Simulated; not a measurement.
**Molecular dynamics of CH8AlP (part 1 of 3)**

The run: molecular dynamics of CH8AlP. Method and program: RKS PBE/def2-SVP.

It belongs to a series of runs on one base structure; here: dynamics from the highest image of the converged band. Figures and captions count atoms from 1; the log counts them from 0 in places.

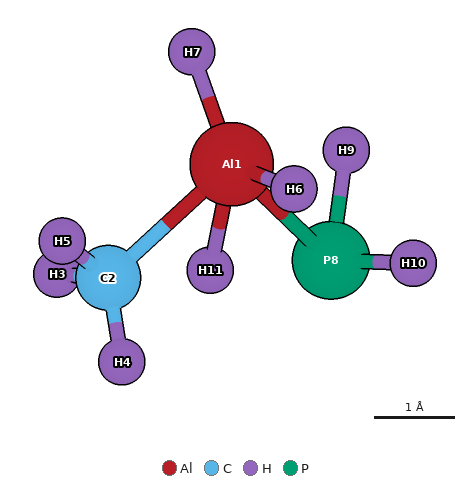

*The starting structure (ball-and-stick view, seen at a tilt; atoms are numbered from 1 in the order of the input). Sticks mark near contacts.*

Input file
```yaml
crystal:
  periodic: [false, false, false]
  atoms:
    - { symbol: Al, position_ang: [0.068003, -0.46411, 0.245994] }
    - { symbol: C, position_ang: [-0.074416, 0.100708, 2.293226] }
    - { symbol: H, position_ang: [-1.045047, 0.02372, 2.82204] }
    - { symbol: H, position_ang: [0.750126, -0.144029, 2.991597] }
    - { symbol: H, position_ang: [0.050462, 1.173591, 2.015824] }
    - { symbol: H, position_ang: [1.570158, -0.275181, -0.25288] }
    - { symbol: H, position_ang: [-1.270495, -0.032472, -0.505044] }
    - { symbol: P, position_ang: [-0.234536, -2.960802, 1.063421] }
    - { symbol: H, position_ang: [-1.108248, -2.919807, -0.078342] }
    - { symbol: H, position_ang: [0.975319, -3.09799, 0.298733] }
    - { symbol: H, position_ang: [-0.162524, -1.31613, 1.740631] }
basis:
  gaussian: { orbitals: def2-SVP }
hamiltonian:
  xc: pbe
md:
  timestep: 0.5
  n_steps: 200
  ensemble: nve
  temperature: 300.0
  initial_velocities: maxwell_boltzmann
  seed: 8978
```

Run on 2 threads of Arm Neoverse V1, 24 GiB of memory available, shared host.

Launched with:
```bash
dft run input.yaml --threads 2 --pin off --max-ram 3072MiB --backend cpu --events-out ev --progress --plain --runs-dir out
```

Log
```
Engine: dft, aarch64-unknown-linux-gnu
Functional definition: PBE
  parameter kappa = 0.804
  parameter beta = 0.06672455060314922
  exchange = pbe_x(kappa = kappa, mu = beta*pi^2/3)
  correlation = pbe_c(beta = beta)
1022 factors; their error is unknown
mean field evaluation 1: about -17028.1610 eV, gradient 5.3e1 eV
mean field evaluation 2: about -17014.8561 eV, gradient 7.9e1 eV
mean field evaluation 4: about -17035.4083 eV, gradient 5.8e0 eV
mean field evaluation 8: about -17035.5373 eV, gradient 3.4e-1 eV
mean field evaluation 16: about -17035.5039 eV, gradient 2.1e-4 eV
mean field -17035.50386501 eV, -626.0432199598 hartree, gradient 4.1e-5 eV, S^2 0.000000; 0 other end points of the search recorded, 0 dependent functions left out
the calculation of the forces begins
reference -17035.50390435 eV, -626.0432214056 hartree; 21, 21 occupied and 69, 69 virtual orbitals, 1022 factors
md step     0: t =     0.00 fs  T =   300.0 K  F+E_penalty+E_count = -17035.50386501 eV  E_kin = 0.349002 eV  conserved = -17035.15486301 eV  (26 SCF iters)
these checks for a lower state are left out or cut short: starts, cluster_reference, orbital_swaps, neighbouring_geometries, increment
1022 factors; their error is unknown
mean field -17035.50074082 eV, -626.0431051479 hartree, gradient 2.3e-5 eV, S^2 0.000000; 0 other end points of the search recorded, 0 dependent functions left out
the calculation of the forces begins
reference -17035.50078028 eV, -626.0431065981 hartree; 21, 21 occupied and 69, 69 virtual orbitals, 1022 factors
md step     1: t =     0.50 fs  T =   297.3 K  F+E_penalty+E_count = -17035.50074082 eV  E_kin = 0.345895 eV  conserved = -17035.15484611 eV  (27 SCF iters)
[... from here on the SCF iterations and repeated set-up lines of each step are left out, up to the last step ...]
md step     2: t =     1.00 fs  T =   289.7 K  F+E_penalty+E_count = -17035.49176094 eV  E_kin = 0.336968 eV  conserved = -17035.15479283 eV  (27 SCF iters)
md step     3: t =     1.50 fs  T =   277.7 K  F+E_penalty+E_count = -17035.47777713 eV  E_kin = 0.323065 eV  conserved = -17035.15471227 eV  (27 SCF iters)
md step     4: t =     2.00 fs  T =   262.6 K  F+E_penalty+E_count = -17035.46006930 eV  E_kin = 0.305452 eV  conserved = -17035.15461775 eV  (27 SCF iters)
md step     5: t =     2.50 fs  T =   245.5 K  F+E_penalty+E_count = -17035.44014078 eV  E_kin = 0.285618 eV  conserved = -17035.15452286 eV  (28 SCF iters)
md step     6: t =     3.00 fs  T =   227.8 K  F+E_penalty+E_count = -17035.41950124 eV  E_kin = 0.265062 eV  conserved = -17035.15443951 eV  (27 SCF iters)
md step     7: t =     3.50 fs  T =   210.7 K  F+E_penalty+E_count = -17035.39947597 eV  E_kin = 0.245100 eV  conserved = -17035.15437638 eV  (27 SCF iters)
md step     8: t =     4.00 fs  T =   194.9 K  F+E_penalty+E_count = -17035.38107069 eV  E_kin = 0.226733 eV  conserved = -17035.15433733 eV  (27 SCF iters)
md step     9: t =     4.50 fs  T =   181.0 K  F+E_penalty+E_count = -17035.36490714 eV  E_kin = 0.210585 eV  conserved = -17035.15432227 eV  (27 SCF iters)
md step    10: t =     5.00 fs  T =   169.3 K  F+E_penalty+E_count = -17035.35122416 eV  E_kin = 0.196896 eV  conserved = -17035.15432784 eV  (27 SCF iters)
md step    11: t =     5.50 fs  T =   159.5 K  F+E_penalty+E_count = -17035.33993054 eV  E_kin = 0.185582 eV  conserved = -17035.15434873 eV  (27 SCF iters)
md step    12: t =     6.00 fs  T =   151.6 K  F+E_penalty+E_count = -17035.33069038 eV  E_kin = 0.176312 eV  conserved = -17035.15437864 eV  (27 SCF iters)
md step    13: t =     6.50 fs  T =   144.9 K  F+E_penalty+E_count = -17035.32302424 eV  E_kin = 0.168613 eV  conserved = -17035.15441121 eV  (28 SCF iters)
md step    14: t =     7.00 fs  T =   139.2 K  F+E_penalty+E_count = -17035.31641321 eV  E_kin = 0.161973 eV  conserved = -17035.15444018 eV  (27 SCF iters)
md step    15: t =     7.50 fs  T =   134.0 K  F+E_penalty+E_count = -17035.31039841 eV  E_kin = 0.155938 eV  conserved = -17035.15446002 eV  (27 SCF iters)
md step    16: t =     8.00 fs  T =   129.1 K  F+E_penalty+E_count = -17035.30466846 eV  E_kin = 0.150202 eV  conserved = -17035.15446631 eV  (28 SCF iters)
md step    17: t =     8.50 fs  T =   124.4 K  F+E_penalty+E_count = -17035.29912634 eV  E_kin = 0.144670 eV  conserved = -17035.15445681 eV  (28 SCF iters)
md step    18: t =     9.00 fs  T =   119.9 K  F+E_penalty+E_count = -17035.29392288 eV  E_kin = 0.139491 eV  conserved = -17035.15443199 eV  (28 SCF iters)
md step    19: t =     9.50 fs  T =   116.1 K  F+E_penalty+E_count = -17035.28944534 eV  E_kin = 0.135050 eV  conserved = -17035.15439564 eV  (27 SCF iters)
md step    20: t =    10.00 fs  T =   113.4 K  F+E_penalty+E_count = -17035.28625436 eV  E_kin = 0.131899 eV  conserved = -17035.15435509 eV  (28 SCF iters)
md step    21: t =    10.50 fs  T =   112.3 K  F+E_penalty+E_count = -17035.28497415 eV  E_kin = 0.130656 eV  conserved = -17035.15431833 eV  (28 SCF iters)
md step    22: t =    11.00 fs  T =   113.4 K  F+E_penalty+E_count = -17035.28616601 eV  E_kin = 0.131873 eV  conserved = -17035.15429302 eV  (28 SCF iters)
md step    23: t =    11.50 fs  T =   116.8 K  F+E_penalty+E_count = -17035.29021784 eV  E_kin = 0.135935 eV  conserved = -17035.15428244 eV  (28 SCF iters)
md step    24: t =    12.00 fs  T =   122.9 K  F+E_penalty+E_count = -17035.29729338 eV  E_kin = 0.143009 eV  conserved = -17035.15428486 eV  (27 SCF iters)
md step    25: t =    12.50 fs  T =   131.6 K  F+E_penalty+E_count = -17035.30735884 eV  E_kin = 0.153065 eV  conserved = -17035.15429394 eV  (28 SCF iters)
md step    26: t =    13.00 fs  T =   142.7 K  F+E_penalty+E_count = -17035.32028084 eV  E_kin = 0.165980 eV  conserved = -17035.15430059 eV  (28 SCF iters)
md step    27: t =    13.50 fs  T =   156.2 K  F+E_penalty+E_count = -17035.33596588 eV  E_kin = 0.181670 eV  conserved = -17035.15429601 eV  (28 SCF iters)
md step    28: t =    14.00 fs  T =   172.1 K  F+E_penalty+E_count = -17035.35450066 eV  E_kin = 0.200228 eV  conserved = -17035.15427315 eV  (28 SCF iters)
md step    29: t =    14.50 fs  T =   190.9 K  F+E_penalty+E_count = -17035.37626346 eV  E_kin = 0.222035 eV  conserved = -17035.15422848 eV  (28 SCF iters)
md step    30: t =    15.00 fs  T =   213.0 K  F+E_penalty+E_count = -17035.40198674 eV  E_kin = 0.247825 eV  conserved = -17035.15416213 eV  (29 SCF iters)
md step    31: t =    15.50 fs  T =   239.6 K  F+E_penalty+E_count = -17035.43276390 eV  E_kin = 0.278685 eV  conserved = -17035.15407899 eV  (28 SCF iters)
md step    32: t =    16.00 fs  T =   271.6 K  F+E_penalty+E_count = -17035.46998732 eV  E_kin = 0.315997 eV  conserved = -17035.15399065 eV  (27 SCF iters)
md step    33: t =    16.50 fs  T =   310.5 K  F+E_penalty+E_count = -17035.51518938 eV  E_kin = 0.361270 eV  conserved = -17035.15391933 eV  (27 SCF iters)
md step    34: t =    17.00 fs  T =   357.4 K  F+E_penalty+E_count = -17035.56972943 eV  E_kin = 0.415825 eV  conserved = -17035.15390441 eV  (28 SCF iters)
md step    35: t =    17.50 fs  T =   412.8 K  F+E_penalty+E_count = -17035.63423505 eV  E_kin = 0.480223 eV  conserved = -17035.15401183 eV  (28 SCF iters)
md step    36: t =    18.00 fs  T =   475.6 K  F+E_penalty+E_count = -17035.70768077 eV  E_kin = 0.553339 eV  conserved = -17035.15434130 eV  (27 SCF iters)
md step    37: t =    18.50 fs  T =   542.4 K  F+E_penalty+E_count = -17035.78602684 eV  E_kin = 0.631006 eV  conserved = -17035.15502052 eV  (27 SCF iters)
md step    38: t =    19.00 fs  T =   605.5 K  F+E_penalty+E_count = -17035.86056441 eV  E_kin = 0.704408 eV  conserved = -17035.15615647 eV  (27 SCF iters)
md step    39: t =    19.50 fs  T =   652.5 K  F+E_penalty+E_count = -17035.91677767 eV  E_kin = 0.759084 eV  conserved = -17035.15769377 eV  (27 SCF iters)
md step    40: t =    20.00 fs  T =   667.6 K  F+E_penalty+E_count = -17035.93583279 eV  E_kin = 0.776660 eV  conserved = -17035.15917262 eV  (27 SCF iters)
md step    41: t =    20.50 fs  T =   638.3 K  F+E_penalty+E_count = -17035.90207185 eV  E_kin = 0.742528 eV  conserved = -17035.15954411 eV  (27 SCF iters)
md step    42: t =    21.00 fs  T =   567.9 K  F+E_penalty+E_count = -17035.81824605 eV  E_kin = 0.660610 eV  conserved = -17035.15763558 eV  (27 SCF iters)
md step    43: t =    21.50 fs  T =   487.2 K  F+E_penalty+E_count = -17035.72049119 eV  E_kin = 0.566796 eV  conserved = -17035.15369519 eV  (27 SCF iters)
md step    44: t =    22.00 fs  T =   447.5 K  F+E_penalty+E_count = -17035.67121971 eV  E_kin = 0.520649 eV  conserved = -17035.15057051 eV  (28 SCF iters)
md step    45: t =    22.50 fs  T =   486.3 K  F+E_penalty+E_count = -17035.71704588 eV  E_kin = 0.565688 eV  conserved = -17035.15135757 eV  (28 SCF iters)
md step    46: t =    23.00 fs  T =   593.8 K  F+E_penalty+E_count = -17035.84621319 eV  E_kin = 0.690822 eV  conserved = -17035.15539156 eV  (28 SCF iters)
md step    47: t =    23.50 fs  T =   720.9 K  F+E_penalty+E_count = -17035.99783109 eV  E_kin = 0.838706 eV  conserved = -17035.15912539 eV  (28 SCF iters)
md step    48: t =    24.00 fs  T =   817.7 K  F+E_penalty+E_count = -17036.11160486 eV  E_kin = 0.951228 eV  conserved = -17035.16037708 eV  (28 SCF iters)
md step    49: t =    24.50 fs  T =   861.3 K  F+E_penalty+E_count = -17036.16156138 eV  E_kin = 1.002038 eV  conserved = -17035.15952383 eV  (28 SCF iters)
md step    50: t =    25.00 fs  T =   856.2 K  F+E_penalty+E_count = -17036.15395189 eV  E_kin = 0.996090 eV  conserved = -17035.15786141 eV  (28 SCF iters)
md step    51: t =    25.50 fs  T =   819.4 K  F+E_penalty+E_count = -17036.10959672 eV  E_kin = 0.953285 eV  conserved = -17035.15631202 eV  (28 SCF iters)
md step    52: t =    26.00 fs  T =   769.0 K  F+E_penalty+E_count = -17036.04985132 eV  E_kin = 0.894644 eV  conserved = -17035.15520742 eV  (28 SCF iters)
md step    53: t =    26.50 fs  T =   718.8 K  F+E_penalty+E_count = -17035.99073812 eV  E_kin = 0.836203 eV  conserved = -17035.15453483 eV  (28 SCF iters)
md step    54: t =    27.00 fs  T =   677.6 K  F+E_penalty+E_count = -17035.94241221 eV  E_kin = 0.788248 eV  conserved = -17035.15416391 eV  (29 SCF iters)
md step    55: t =    27.50 fs  T =   650.5 K  F+E_penalty+E_count = -17035.91068609 eV  E_kin = 0.756720 eV  conserved = -17035.15396584 eV  (29 SCF iters)
md step    56: t =    28.00 fs  T =   640.3 K  F+E_penalty+E_count = -17035.89875729 eV  E_kin = 0.744903 eV  conserved = -17035.15385406 eV  (28 SCF iters)
md step    57: t =    28.50 fs  T =   648.7 K  F+E_penalty+E_count = -17035.90842768 eV  E_kin = 0.754638 eV  conserved = -17035.15378949 eV  (28 SCF iters)
md step    58: t =    29.00 fs  T =   676.4 K  F+E_penalty+E_count = -17035.94066948 eV  E_kin = 0.786894 eV  conserved = -17035.15377529 eV  (29 SCF iters)
md step    59: t =    29.50 fs  T =   723.6 K  F+E_penalty+E_count = -17035.99558698 eV  E_kin = 0.841737 eV  conserved = -17035.15385015 eV  (27 SCF iters)
md step    60: t =    30.00 fs  T =   788.9 K  F+E_penalty+E_count = -17036.07185725 eV  E_kin = 0.917773 eV  conserved = -17035.15408411 eV  (29 SCF iters)
md step    61: t =    30.50 fs  T =   869.2 K  F+E_penalty+E_count = -17036.16572320 eV  E_kin = 1.011150 eV  conserved = -17035.15457283 eV  (26 SCF iters)
md step    62: t =    31.00 fs  T =   957.8 K  F+E_penalty+E_count = -17036.26965919 eV  E_kin = 1.114241 eV  conserved = -17035.15541800 eV  (26 SCF iters)
md step    63: t =    31.50 fs  T =  1043.9 K  F+E_penalty+E_count = -17036.37104197 eV  E_kin = 1.214366 eV  conserved = -17035.15667595 eV  (27 SCF iters)
md step    64: t =    32.00 fs  T =  1111.8 K  F+E_penalty+E_count = -17036.45166348 eV  E_kin = 1.293419 eV  conserved = -17035.15824466 eV  (26 SCF iters)
md step    65: t =    32.50 fs  T =  1143.4 K  F+E_penalty+E_count = -17036.48980389 eV  E_kin = 1.330118 eV  conserved = -17035.15968615 eV  (27 SCF iters)
md step    66: t =    33.00 fs  T =  1123.7 K  F+E_penalty+E_count = -17036.46735140 eV  E_kin = 1.307249 eV  conserved = -17035.16010284 eV  (27 SCF iters)
md step    67: t =    33.50 fs  T =  1052.7 K  F+E_penalty+E_count = -17036.38309427 eV  E_kin = 1.224610 eV  conserved = -17035.15848461 eV  (27 SCF iters)
md step    68: t =    34.00 fs  T =   955.2 K  F+E_penalty+E_count = -17036.26614605 eV  E_kin = 1.111265 eV  conserved = -17035.15488150 eV  (27 SCF iters)
md step    69: t =    34.50 fs  T =   877.8 K  F+E_penalty+E_count = -17036.17268552 eV  E_kin = 1.021218 eV  conserved = -17035.15146729 eV  (27 SCF iters)
md step    70: t =    35.00 fs  T =   861.6 K  F+E_penalty+E_count = -17036.15347188 eV  E_kin = 1.002381 eV  conserved = -17035.15109094 eV  (27 SCF iters)
md step    71: t =    35.50 fs  T =   911.3 K  F+E_penalty+E_count = -17036.21412193 eV  E_kin = 1.060158 eV  conserved = -17035.15396387 eV  (27 SCF iters)
md step    72: t =    36.00 fs  T =   992.5 K  F+E_penalty+E_count = -17036.31204023 eV  E_kin = 1.154592 eV  conserved = -17035.15744854 eV  (27 SCF iters)
md step    73: t =    36.50 fs  T =  1060.5 K  F+E_penalty+E_count = -17036.39294883 eV  E_kin = 1.233686 eV  conserved = -17035.15926269 eV  (27 SCF iters)
md step    74: t =    37.00 fs  T =  1088.0 K  F+E_penalty+E_count = -17036.42486189 eV  E_kin = 1.265703 eV  conserved = -17035.15915937 eV  (27 SCF iters)
md step    75: t =    37.50 fs  T =  1071.4 K  F+E_penalty+E_count = -17036.40436827 eV  E_kin = 1.246356 eV  conserved = -17035.15801216 eV  (27 SCF iters)
md step    76: t =    38.00 fs  T =  1021.8 K  F+E_penalty+E_count = -17036.34537801 eV  E_kin = 1.188735 eV  conserved = -17035.15664337 eV  (27 SCF iters)
md step    77: t =    38.50 fs  T =   955.5 K  F+E_penalty+E_count = -17036.26697044 eV  E_kin = 1.111516 eV  conserved = -17035.15545438 eV  (27 SCF iters)
md step    78: t =    39.00 fs  T =   887.3 K  F+E_penalty+E_count = -17036.18675267 eV  E_kin = 1.032207 eV  conserved = -17035.15454601 eV  (28 SCF iters)
md step    79: t =    39.50 fs  T =   829.4 K  F+E_penalty+E_count = -17036.11871884 eV  E_kin = 0.964821 eV  conserved = -17035.15389804 eV  (26 SCF iters)
md step    80: t =    40.00 fs  T =   790.5 K  F+E_penalty+E_count = -17036.07313054 eV  E_kin = 0.919655 eV  conserved = -17035.15347525 eV  (28 SCF iters)
md step    81: t =    40.50 fs  T =   776.7 K  F+E_penalty+E_count = -17036.05680259 eV  E_kin = 0.903536 eV  conserved = -17035.15326701 eV  (28 SCF iters)
md step    82: t =    41.00 fs  T =   790.7 K  F+E_penalty+E_count = -17036.07313314 eV  E_kin = 0.919839 eV  conserved = -17035.15329420 eV  (28 SCF iters)
md step    83: t =    41.50 fs  T =   832.2 K  F+E_penalty+E_count = -17036.12173279 eV  E_kin = 0.968127 eV  conserved = -17035.15360594 eV  (28 SCF iters)
md step    84: t =    42.00 fs  T =   896.9 K  F+E_penalty+E_count = -17036.19769807 eV  E_kin = 1.043427 eV  conserved = -17035.15427100 eV  (27 SCF iters)
md step    85: t =    42.50 fs  T =   975.9 K  F+E_penalty+E_count = -17036.29068863 eV  E_kin = 1.135334 eV  conserved = -17035.15535470 eV  (27 SCF iters)
md step    86: t =    43.00 fs  T =  1055.0 K  F+E_penalty+E_count = -17036.38422397 eV  E_kin = 1.227368 eV  conserved = -17035.15685603 eV  (27 SCF iters)
md step    87: t =    43.50 fs  T =  1115.4 K  F+E_penalty+E_count = -17036.45621167 eV  E_kin = 1.297633 eV  conserved = -17035.15857905 eV  (27 SCF iters)
md step    88: t =    44.00 fs  T =  1137.0 K  F+E_penalty+E_count = -17036.48264027 eV  E_kin = 1.322690 eV  conserved = -17035.15995068 eV  (27 SCF iters)
md step    89: t =    44.50 fs  T =  1106.2 K  F+E_penalty+E_count = -17036.44683028 eV  E_kin = 1.286849 eV  conserved = -17035.15998162 eV  (27 SCF iters)
md step    90: t =    45.00 fs  T =  1028.2 K  F+E_penalty+E_count = -17036.35391736 eV  E_kin = 1.196091 eV  conserved = -17035.15782683 eV  (27 SCF iters)
md step    91: t =    45.50 fs  T =   934.7 K  F+E_penalty+E_count = -17036.24139655 eV  E_kin = 1.087318 eV  conserved = -17035.15407857 eV  (27 SCF iters)
md step    92: t =    46.00 fs  T =   873.7 K  F+E_penalty+E_count = -17036.16776582 eV  E_kin = 1.016438 eV  conserved = -17035.15132732 eV  (27 SCF iters)
md step    93: t =    46.50 fs  T =   878.8 K  F+E_penalty+E_count = -17036.17430333 eV  E_kin = 1.022397 eV  conserved = -17035.15190630 eV  (27 SCF iters)
md step    94: t =    47.00 fs  T =   943.3 K  F+E_penalty+E_count = -17036.25243469 eV  E_kin = 1.097384 eV  conserved = -17035.15505091 eV  (27 SCF iters)
md step    95: t =    47.50 fs  T =  1028.3 K  F+E_penalty+E_count = -17036.35421671 eV  E_kin = 1.196239 eV  conserved = -17035.15797778 eV  (27 SCF iters)
md step    96: t =    48.00 fs  T =  1094.1 K  F+E_penalty+E_count = -17036.43190885 eV  E_kin = 1.272866 eV  conserved = -17035.15904329 eV  (27 SCF iters)
md step    97: t =    48.50 fs  T =  1122.0 K  F+E_penalty+E_count = -17036.46379924 eV  E_kin = 1.305288 eV  conserved = -17035.15851118 eV  (27 SCF iters)
md step    98: t =    49.00 fs  T =  1113.7 K  F+E_penalty+E_count = -17036.45292809 eV  E_kin = 1.295596 eV  conserved = -17035.15733165 eV  (27 SCF iters)
md step    99: t =    49.50 fs  T =  1081.3 K  F+E_penalty+E_count = -17036.41405897 eV  E_kin = 1.257874 eV  conserved = -17035.15618487 eV  (26 SCF iters)
md step   100: t =    50.00 fs  T =  1038.3 K  F+E_penalty+E_count = -17036.36321593 eV  E_kin = 1.207901 eV  conserved = -17035.15531463 eV  (27 SCF iters)
md step   101: t =    50.50 fs  T =   995.9 K  F+E_penalty+E_count = -17036.31329443 eV  E_kin = 1.158582 eV  conserved = -17035.15471202 eV  (27 SCF iters)
md step   102: t =    51.00 fs  T =   962.2 K  F+E_penalty+E_count = -17036.27360970 eV  E_kin = 1.119315 eV  conserved = -17035.15429517 eV  (27 SCF iters)
md step   103: t =    51.50 fs  T =   942.8 K  F+E_penalty+E_count = -17036.25078267 eV  E_kin = 1.096779 eV  conserved = -17035.15400398 eV  (27 SCF iters)
md step   104: t =    52.00 fs  T =   941.8 K  F+E_penalty+E_count = -17036.24947132 eV  E_kin = 1.095642 eV  conserved = -17035.15382941 eV  (27 SCF iters)
md step   105: t =    52.50 fs  T =   961.5 K  F+E_penalty+E_count = -17036.27241986 eV  E_kin = 1.118608 eV  conserved = -17035.15381170 eV  (27 SCF iters)
md step   106: t =    53.00 fs  T =  1002.1 K  F+E_penalty+E_count = -17036.31981593 eV  E_kin = 1.165790 eV  conserved = -17035.15402563 eV  (27 SCF iters)
```

Time and hardware: the PBE/def2-SVP dynamics run behind this (11 atoms in its input) took 4.7 min of wall time on 2 threads of Arm Neoverse V1. The machine was shared, and the program was a development build.
